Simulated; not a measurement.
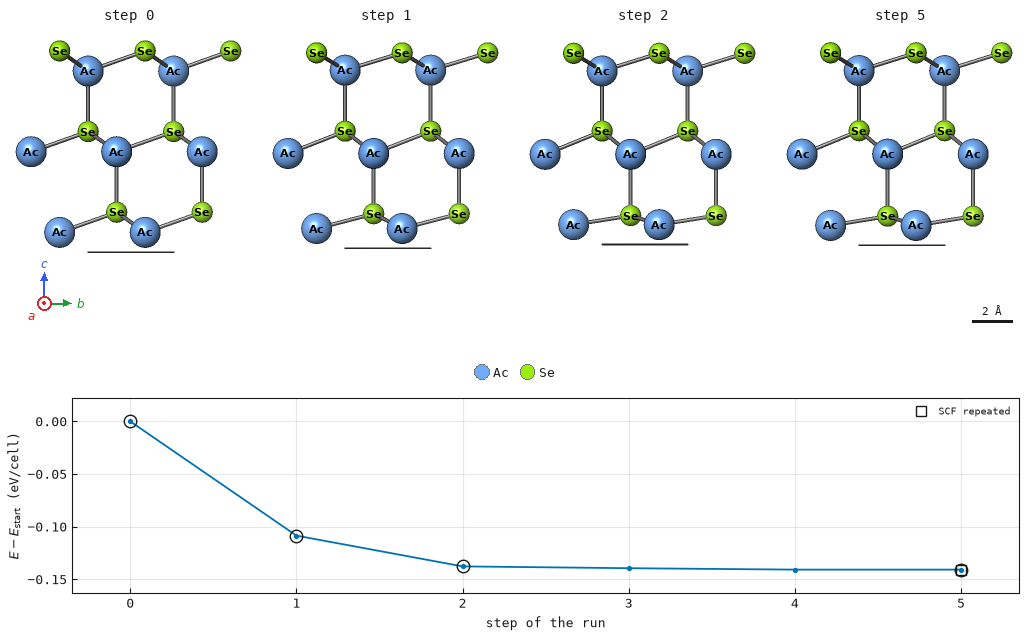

Frames of a relaxation of a slab of composition AcSe (cut from the F-43m phase), marked on the history of the run. The picture is a ball-and-stick view of the cell of the calculation, outlined in the plane, without the vacuum, seen along the a axis.

The slab is the (1 1 1) face of AcSe.

Theory: DFT PBE, scalar-relativistic, plane waves, PAW. Settings: plane-wave cutoff 600 eV; k-point mesh 9 × 9 × 1; occupations gaussian; smearing width 0.1 eV; no spin polarisation; dipole correction; atoms relaxed in a fixed cell; force threshold 0.02 eV/Å; at most 60 steps.

Question: What happens along the run?

Answer: An Ac atom moves most relative to the structure's centre: 0.35 Å along the normal (+c). Largest moves by element: Ac 0.35 Å, Se 0.20 Å. The lattice vectors keep their values. Near-neighbour distances that change, for instance: Ac–Se 3.043 → 2.907 Å, Ac–Se 3.043 → 3.120 Å, Ac–Se 3.043 → 3.005 Å. Bond angles that change, for instance: Ac–Se–Ac 109.5° → 99.3°, Ac–Se–Ac 109.5° → 117.5°, Se–Ac–Se 109.5° → 117.5°. Over 4 accepted moves (5 points after the start) the energy falls by 0.141 eV per cell of the calculation. Largest force component: 0.45 eV/Å at the start, 0.0064 eV/Å at the end. 1 step only repeated the SCF at the same geometry. From step 0 to 1: an Ac atom moves most (0.19 Å), energy −0.108 eV per cell of the calculation. From step 1 to 2: an Ac atom moves most (0.19 Å), energy −29.2 meV per cell of the calculation. From step 2 to 5: an Ac atom moves most (0.04 Å), energy −3.1 meV per cell of the calculation.

| step | E − E(0), meV/atom | largest force component, eV/Å | note |
| --- | --- | --- | --- |
| 0 | 0.00 | 0.4481 |  |
| 1 | -18.07 | 0.3201 |  |
| 2 | -22.94 | 0.1158 |  |
| 3 | -23.23 | 0.0649 |  |
| 4 | -23.45 | 0.0064 |  |
| 5 | -23.45 | 0.0064 | same geometry, SCF repeated |

Limits of the set-up: the cell has an odd number of electrons but was run without spin polarisation.

The PBE relaxation behind this (6 atoms in its input) took 6.3 min of wall time on 2 threads of Arm Neoverse V1, with a peak memory of 2 GiB. Launch command: `dft run input.yaml --threads 2 --pin off --max-ram 4096MiB --backend cpu --events-out ev --progress --plain --runs-dir out`. The host was shared with other jobs. The program was a development build.
